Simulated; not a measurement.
# Re/AlN/Al: current against voltage

Aim: the current through Re/AlN/Al at finite bias, with the potential solved under that bias. The lower electrode is Re hcp(0001), the upper one Al fcc(111); the barrier is AlN rock salt(111) (Al and Al faces). In the first transport cell, after relaxation, the nearest pair of electrode and barrier is Re–Al at 2.73 Å, at a slant, at the lower face and Al–Al at 2.78 Å, at a slant, at the upper one. All share a net of side 2.77 Å, which strains the lower electrode by +0.0 %, the upper one by -3.0 % and the barrier by -3.8 %, against typed lattice constants near PBE's. The first steps treat the bulk electrodes alone.

Calculated with an electronic-structure code; PBE DFT, plane waves, PAW files, in the first sound run; inputs show where later runs differ.

## Step 1: The structure

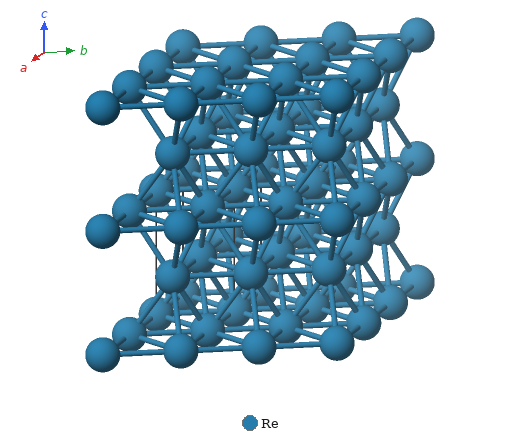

The cell as given, slightly off an axis (rhenium blue). 3×3×2 cells are drawn. Some periodic images of atoms are drawn too.

## Step 2: The strained electrode, 2 atoms, electrode Re hcp(0001)

The electrode is held to the junction's net and relaxed along the normal; its spacing is used for the ideal lead layers.

Input file input.yaml:

```yaml
crystal:
  lattice:
    - [2.77, 0.0, 0.0]
    - [-1.385, 2.3988903685, 0.0]
    - [0.0, 0.0, 4.48]
  atoms:
    - { symbol: Re, position: [0.0, 0.0, 0.0] }
    - { symbol: Re, position: [0.3333333333, 0.6666666667, 0.5] }
kpoints:
  mp_grid: { grid: [18, 18, 7] }
scf:
  occupations: { method: fermi_dirac, width: 0.1 }
  max_iter: 150
hamiltonian:
  xc: pbe
relax:
  f_tol: 0.01
  max_steps: 40
  cell: { fix: [a, b, angles] }
```

Started as:

```bash
$ dft run input.yaml --threads 4 --pin off --max-ram 16384MiB --backend cpu --events-out ev --progress --plain --runs-dir out
```

Numbers of over 12 decimals in the logs are rounded to 6 here.

Log:

```text
Engine: dft, aarch64-unknown-linux-gnu
Pseudopotentials: kind: paw
Pseudopotential: Re, paw, valence charge 15, recommended cutoff 420 eV (normal), Re.paw
Functional definition: PBE
  parameter kappa = 0.804
  parameter beta = 0.066725
  exchange = pbe_x(kappa = kappa, mu = beta*pi^2/3)
  correlation = pbe_c(beta = beta)
Crystal: 2 atoms, lattice volume = 29.769 Å³
Basis set: ecut = 420 eV, 579 PW (Γ), exchange–correlation on 40×40×60 points (8 copies of the dense FFT grid, shifted against one another)
Bands: 19, of which v1, the nominal top of the filled ones, is band 15 counted from 1 (14 counted from 0)
Symmetry: 24 space group operations
Space group: P63/mmc (ITA 194), of the structure as read, at distance tolerance 3.1e-5 Å
k-points: 148 of 2268
Non-local potential: Re, projectors of the file, l = 0: 3, l = 1: 2, l = 2: 2, l = 3: 1
PAW form: soft (Blöchl's): semilocal exchange-correlation on the pseudo side does not see the compensation charge
PAW one-centre angular grid: Re, 590 points (default); XC on 64 Gauss nodes
Initial density: superposition of atomic densities (neutral atoms: chi_scale 0, normalization atom), corrected by the library's trained network
Initial wavefunctions: pseudopotential atomic-orbital guess
Functional: x = pbe(κ = 0.804, μ = 0.219515), c = pbe(β = 0.066725)
SCF iter   1: F=—  HF=-21736.176800 eV  |F-HF|=—  |Δ(HF+E_count)|=         —  Δρ=7.70e-3  dr2=5.97e-3  ethr=1.77e-3  ⟨swp⟩=5.1  Hψ=12455  notcnv=0
preconditioner: auto → none  [metal: Δε(μ)=0.006 eV  Ē_g=6.017 eV  σ=0.100 eV  W_gap=0.02  n_scr=8 (ndim 8)  ℏωp=25.5 eV  f_vac=0.000  D(μ)=1.56/eV (n_scr^D=22)  sad-step TF]
SCF iter   2: F=—  HF=-21736.179472 eV  |F-HF|=—  |Δ(HF+E_count)|=   2.67e-3  Δρ=4.61e-3  dr2=2.25e-3  ethr=1.99e-5  ⟨swp⟩=1.5  Hψ=4338  notcnv=0
SCF iter   3: F=—  HF=-21736.180614 eV  |F-HF|=—  |Δ(HF+E_count)|=   1.14e-3  Δρ=2.43e-4  dr2=5.83e-6  ethr=7.51e-6  ⟨swp⟩=2.3  Hψ=3749  notcnv=0
SCF iter   4: F=—  HF=-21736.180648 eV  |F-HF|=—  |Δ(HF+E_count)|=   3.36e-5  Δρ=5.53e-5  dr2=4.75e-7  ethr=1.94e-8  ⟨swp⟩=2.0  Hψ=4720  notcnv=0
iter 5 did not close the SCF: its close was put off for the readings that it lacked (scf_convergence_deferred on its scf_iter line)
SCF iter   5: F=-21736.180648 eV  HF=-21736.180648 eV  |F-HF|=4.71e-9  |Δ(HF+E_count)|=   5.63e-8  Δρ=1.04e-5  dr2=1.74e-8  ethr=1.58e-9  ⟨swp⟩=3.0  Hψ=5244  notcnv=0
SCF iter   6: F=-21736.180648 eV  HF=-21736.180648 eV  |F-HF|=4.37e-11  |Δ(HF+E_count)|=  8.73e-10  Δρ=2.99e-6  dr2=7.65e-10  ethr=5.79e-11  ⟨swp⟩=2.0  Hψ=9247  notcnv=0
SCF 1 converged in 6 iterations: F = -21736.180648 eV  dr2 = 7.65e-10
  greatest PAW one-centre occupation: 1.000 electrons in one spin orbital (limit 2), on the Re atom at site 1 (counted from 0), in its partial waves of l = 0
relax step   1: F+E_penalty+E_count = -21736.18064752 eV  Δ(F+E_penalty+E_count) = +0.000e0 eV  max|allowed force component| = 7.401e-17 eV/Å  Δτ_max = 0.0000 Å  P = +1.750 GPa  Ω = 29.769 Å³  fix = [a, b, alpha, beta, gamma]  reactions: a +2.103, b +2.103 GPa  (6 SCF iters, dr2 threshold 1.00e-7 eV, accepted)
Crystal: 2 atoms, lattice volume = 29.900 Å³
Initial density: handed on by an earlier stage of this run
Initial wavefunctions: those handed on with the density
iter 1 solved again at ethr=2.77e-7 eV; its pass at ethr=3.10e-3 eV (dr2=8.31e-5 eV) is discarded
SCF iter   1: F=—  HF=-21736.180188 eV  |F-HF|=—  |Δ(HF+E_count)|=         —  Δρ=7.93e-4  dr2=1.39e-4  ethr=2.77e-7  ⟨swp⟩=2.8  Hψ=15192  notcnv=0
preconditioner: auto → none  [metal: Δε(μ)=0.018 eV  Ē_g=5.995 eV  σ=0.100 eV  W_gap=0.05  n_scr=8 (ndim 8)  ℏωp=25.4 eV  f_vac=0.000  D(μ)=1.56/eV (n_scr^D=22)]
SCF iter   2: F=—  HF=-21736.180168 eV  |F-HF|=—  |Δ(HF+E_count)|=   2.00e-5  Δρ=2.44e-4  dr2=7.37e-6  ethr=2.77e-7  ⟨swp⟩=2.4  Hψ=4409  notcnv=0
SCF iter   3: F=—  HF=-21736.180167 eV  |F-HF|=—  |Δ(HF+E_count)|=   9.36e-7  Δρ=6.91e-5  dr2=3.75e-7  ethr=2.46e-8  ⟨swp⟩=2.2  Hψ=3453  notcnv=0
iter 4 did not close the SCF: its close was put off for the readings that it lacked (scf_convergence_deferred on its scf_iter line)
SCF iter   4: F=-21736.180167 eV  HF=-21736.180167 eV  |F-HF|=8.62e-10  |Δ(HF+E_count)|=   1.03e-7  Δρ=2.88e-6  dr2=1.74e-9  ethr=1.25e-9  ⟨swp⟩=1.2  Hψ=2913  notcnv=0
iter 5 did not close the SCF: its close was put off for the readings that it lacked (scf_convergence_deferred on its scf_iter line)
SCF iter   5: F=-21736.180167 eV  HF=-21736.180167 eV  |F-HF|=1.82e-11  |Δ(HF+E_count)|=  8.99e-10  Δρ=4.90e-7  dr2=3.30e-11  ethr=5.81e-12  ⟨swp⟩=2.4  Hψ=5041  notcnv=0
SCF iter   6: F=-21736.180167 eV  HF=-21736.180167 eV  |F-HF|=7.28e-12  |Δ(HF+E_count)|=  1.09e-11  Δρ=1.17e-7  dr2=1.07e-12  ethr=1.00e-12  ⟨swp⟩=1.0  Hψ=6216  notcnv=0
SCF 2 converged in 6 iterations: F = -21736.180167 eV  dr2 = 1.07e-12
relax step   2: F+E_penalty+E_count = -21736.18016723 eV  Δ(F+E_penalty+E_count) = +4.803e-4 eV  max|allowed force component| = 8.558e-17 eV/Å  Δτ_max = 0.0000 Å  P = +0.141 GPa  Ω = 29.900 Å³  energy of the carried Pulay correction = -1.372e-4 eV  fix = [a, b, alpha, beta, gamma]  (6 SCF iters, dr2 threshold 2.00e-7 eV, rejected (line search))
Crystal: 2 atoms, lattice volume = 29.816 Å³
iter 1 solved again at ethr=1.08e-7 eV; its pass at ethr=3.10e-3 eV (dr2=3.25e-5 eV) is discarded
SCF iter   1: F=—  HF=-21736.180738 eV  |F-HF|=—  |Δ(HF+E_count)|=         —  Δρ=5.07e-4  dr2=5.68e-5  ethr=1.08e-7  ⟨swp⟩=2.9  Hψ=15073  notcnv=0
preconditioner: auto → none  [metal: Δε(μ)=0.015 eV  Ē_g=6.015 eV  σ=0.100 eV  W_gap=0.04  n_scr=8 (ndim 8)  ℏωp=25.4 eV  f_vac=0.000  D(μ)=1.56/eV (n_scr^D=22)]
SCF iter   2: F=—  HF=-21736.180750 eV  |F-HF|=—  |Δ(HF+E_count)|=   1.25e-5  Δρ=1.58e-4  dr2=3.05e-6  ethr=1.08e-7  ⟨swp⟩=2.4  Hψ=4445  notcnv=0
SCF iter   3: F=—  HF=-21736.180749 eV  |F-HF|=—  |Δ(HF+E_count)|=   7.47e-7  Δρ=4.43e-5  dr2=1.53e-7  ethr=1.02e-8  ⟨swp⟩=2.2  Hψ=3486  notcnv=0
SCF iter   4: F=—  HF=-21736.180749 eV  |F-HF|=—  |Δ(HF+E_count)|=   4.18e-8  Δρ=1.55e-6  dr2=4.47e-10  ethr=5.10e-10  ⟨swp⟩=1.2  Hψ=2877  notcnv=0
iter 5 did not close the SCF: its close was put off for the readings that it lacked (scf_convergence_deferred on its scf_iter line)
SCF iter   5: F=-21736.180749 eV  HF=-21736.180749 eV  |F-HF|=3.64e-12  |Δ(HF+E_count)|=  1.96e-10  Δρ=2.76e-7  dr2=1.01e-11  ethr=1.49e-12  ⟨swp⟩=2.4  Hψ=5033  notcnv=0
SCF iter   6: F=-21736.180749 eV  HF=-21736.180749 eV  |F-HF|=3.64e-12  |Δ(HF+E_count)|=  3.64e-12  Δρ=6.55e-8  dr2=3.70e-13  ethr=1.00e-12  ⟨swp⟩=4.0  Hψ=11780  notcnv=0
SCF 3 converged in 6 iterations: F = -21736.180749 eV  dr2 = 3.70e-13
relax step   3: F+E_penalty+E_count = -21736.18074929 eV  Δ(F+E_penalty+E_count) = -1.018e-4 eV  max|allowed force component| = 1.295e-16 eV/Å  Δτ_max = 0.0000 Å  P = +1.168 GPa  Ω = 29.816 Å³  energy of the carried Pulay correction = -4.921e-5 eV  fix = [a, b, alpha, beta, gamma]  reactions: a +1.757, b +1.757 GPa  (6 SCF iters, accepted)
Initial wavefunctions: pseudopotential atomic-orbital guess (no wavefunctions were taken with the density)
iter 1 solved again at ethr=1.51e-8 eV; its pass at ethr=3.10e-3 eV (dr2=4.53e-6 eV) is discarded
SCF iter   1: F=—  HF=-21736.180770 eV  |F-HF|=—  |Δ(HF+E_count)|=         —  Δρ=8.16e-6  dr2=2.74e-9  ethr=1.51e-8  ⟨swp⟩=3.6  Hψ=20050  notcnv=0
preconditioner: auto → none  [metal: Δε(μ)=0.014 eV  Ē_g=6.015 eV  σ=0.100 eV  W_gap=0.04  n_scr=8 (ndim 8)  ℏωp=25.4 eV  f_vac=0.000  D(μ)=1.56/eV (n_scr^D=22)]
SCF iter   2: F=—  HF=-21736.180802 eV  |F-HF|=—  |Δ(HF+E_count)|=   3.19e-5  Δρ=4.08e-6  dr2=6.10e-10  ethr=9.15e-12  ⟨swp⟩=2.5  Hψ=5199  notcnv=0
SCF iter   3: F=—  HF=-21736.180802 eV  |F-HF|=—  |Δ(HF+E_count)|=  3.13e-10  Δρ=5.70e-7  dr2=3.31e-11  ethr=2.03e-12  ⟨swp⟩=2.0  Hψ=4963  notcnv=0
iter 4 did not close the SCF: its close was put off for the readings that it lacked (scf_convergence_deferred on its scf_iter line)
SCF iter   4: F=-21736.180802 eV  HF=-21736.180802 eV  |F-HF|=7.28e-12  |Δ(HF+E_count)|=  1.09e-11  Δρ=1.37e-7  dr2=1.90e-12  ethr=1.00e-12  ⟨swp⟩=1.0  Hψ=2812  notcnv=0
iter 5 did not close the SCF: its close was put off for the readings that it lacked (scf_convergence_deferred on its scf_iter line)
SCF iter   5: F=-21736.180802 eV  HF=-21736.180802 eV  |F-HF|=1.82e-11  |Δ(HF+E_count)|=  7.28e-12  Δρ=2.47e-8  dr2=6.88e-14  ethr=1.00e-12  ⟨swp⟩=1.0  Hψ=2812  notcnv=0
iter 6 did not close the SCF: its close was put off for the readings that it lacked (scf_convergence_deferred on its scf_iter line)
SCF iter   6: F=-21736.180802 eV  HF=-21736.180802 eV  |F-HF|=7.28e-12  |Δ(HF+E_count)|=  7.28e-12  Δρ=6.82e-9  dr2=6.00e-15  ethr=1.00e-12  ⟨swp⟩=1.0  Hψ=2812  notcnv=0
iter 7 did not close the SCF: its close was put off for the readings that it lacked (scf_convergence_deferred on its scf_iter line)
SCF iter   7: F=-21736.180802 eV  HF=-21736.180802 eV  |F-HF|=3.64e-12  |Δ(HF+E_count)|=  3.64e-12  Δρ=2.58e-9  dr2=8.16e-16  ethr=1.00e-12  ⟨swp⟩=1.0  Hψ=2812  notcnv=0
SCF iter   8: F=-21736.180802 eV  HF=-21736.180802 eV  |F-HF|=2.18e-11  |Δ(HF+E_count)|=  1.46e-11  Δρ=1.73e-10  dr2=8.85e-18  ethr=1.00e-12  ⟨swp⟩=1.7  Hψ=6477  notcnv=0
SCF 4 converged in 8 iterations: F = -21736.180802 eV  dr2 = 8.85e-18
relax step   4: F+E_penalty+E_count = -21736.18080220 eV  Δ(F+E_penalty+E_count) = -5.291e-5 eV  max|allowed force component| = 1.110e-16 eV/Å  Δτ_max = 0.0000 Å  P = +1.168 GPa  Ω = 29.816 Å³  fix = [a, b, alpha, beta, gamma]  reactions: a +1.756, b +1.756 GPa  stress off target by 9.14e-3 GPa on what of the cell is left free  SCF on the basis re-selected at this cell (its energy is not comparable with the rows above)  (8 SCF iters)
basis re-selected at this cell: Δ(F+E_penalty+E_count) = -5.291e-5 eV, ΔP = -0.000 GPa vs the last step (what re-selecting the basis moved, of the pressure what is left beyond the Pulay correction that the steps carried, after the strain that the cell walked since its last selection, with what the two solves' SCF thresholds leave and, on support functions, any second-order correction that the steps lacked; it is no m [...]
SCF converged after 8 iterations
Free energy (F): -21736.180802 eV
Harris-Foulkes:  -21736.180802 eV  (|F-HF|=2.18e-11)
Internal energy: -21736.128209 eV  (E = F + TS)
E sigma→0 (E₀):  -21736.154505 eV
Entropy (-TS):   -0.052594 eV (-26.297 meV/atom)
Fermi energy:    23.631231 eV
--- Per-component energies (eV) ---
  E_band       = -153.310869
  E_kinetic    = 1081.512001
  E_local      = -1536.676083  (includes V_loc(G=0)·N_el)
  E_nonlocal   = 96.840931
  E_hartree    = 549.900726
  E_xc         = -807.844314
  E_vxc        = -608.014526  (∫ρ·V_xc dr)
  E_paw        = -17317.871474  (= ΣΔE_a)
  E_vpaw       = -286.774493  (= ΣTr[D̂ρ^β])
  E_aug_tail   = -0.000152  (compensation charges beyond the density's cutoff)
  E_ewald      = -3801.989844
  E_smearing   = -0.052594  (= −TS)
  E_closure    = 0.000000  (closes the sum)
  Σ components = -21736.180802   (vs F -21736.180802, Δ=0.00e0)
--- Forces (eV/Å), atoms counted from 1 ---
  atom   1  Re    -0.00000000     0.00000000     0.00000000
  atom   2  Re    -0.00000000    -0.00000000     0.00000000
  max |Σ_I F_I| component: 1.85e-17 eV/Å
--- Stress (GPa, compression-positive) ---
        1.756074       0.000000       0.000000
       -0.000000       1.756074       0.000000
        0.000000       0.000000      -0.009140
  P = ⅓ Tr σ = 1.1677 GPa (11.677 kbar)
--- Relaxed structure (3 steps of the walk, 2 accepted, 1 SCFs on fresh bases) ---
  F+E_penalty+E_count = -21736.18080220 eV   max|allowed force component| = 1.110e-16 eV/Å   (the final SCF, on the basis selected at the relaxed cell)
  cell:  # Å, volume = 29.8161 Å³
    - [2.770000, 0, 0.0]
    - [-1.385000, 2.398890, 0.0]
    - [0.0, 0.0, 4.487046]
  atoms:
    - { symbol: Re, position: [9.251858539620023e-18, -5.08852219630634e-17, 0.0] }
    - { symbol: Re, position: [0.333333, 0.666667, 0.500000] }
```

It took 3.5 s on 4 threads of Arm Neoverse V2, shared host; peak memory 0.37 GiB.

Step by step:

```tsv
step	energy less that of the first step (eV)	largest force component (eV/Å)	pressure (GPa)	volume (Å³)
1	0.0000	0.0000	1.75	29.77
2	0.0005	0.0000	0.14	29.90
3	-0.0001	0.0000	1.17	29.82
4*	-0.0002	0.0000	1.17	29.82
```

Relaxation steps marked * repeat the geometry before them on a plane-wave basis chosen anew for their cell, so energy and pressure can jump there. Relaxation step 2 was tried and not accepted.

The run keeps the 24 symmetry operations that it works with, so distortions that break them were not tested.

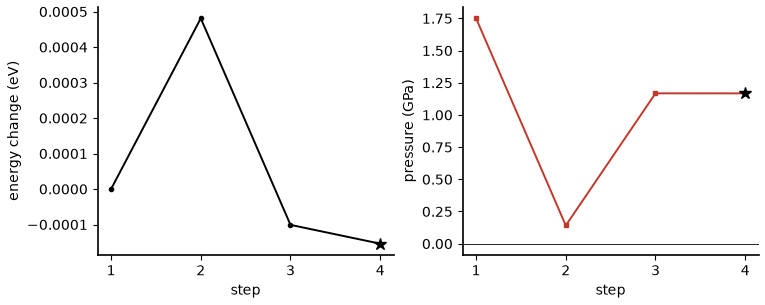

Energy and pressure along the relaxation. Stars mark steps on a basis chosen anew.

```tsv
conventional cell, symmetrised	before	after	change
a (Å)	2.770	2.770	+0.0 %
b (Å)	2.770	2.770	+0.0 %
c (Å)	4.480	4.487	+0.2 %
volume (Å³/atom)	14.88	14.91	+0.2 %
```

The relaxed structure:

```xyz
2
Lattice="2.7700 0.0000 0.0000 -1.3850 2.3989 0.0000 0.0000 0.0000 4.4870" Properties=species:S:1:pos:R:3 pbc="T T T"
Re    0.0000    0.0000    0.0000
Re    0.0000    1.5993    2.2435
```

Numbers from this step:

| Quantity | Value |
| --- | --- |
| free energy | -21736.1808 eV |
| Fermi energy | 23.63 eV |
| pressure | 1.168 GPa |

The cell grew by 0.2 % in volume.

[end of part 1 of 5]

[Logs are printed without paths, hosts, clocks, repeated set-up lines and the standing remarks that a program may print on its own settings, such as how far it seeks lower states.]

[Hosts, paths, dates, database ids (printed as entryN), source tags and the programs' standing remarks are cut or masked in the printed files.]
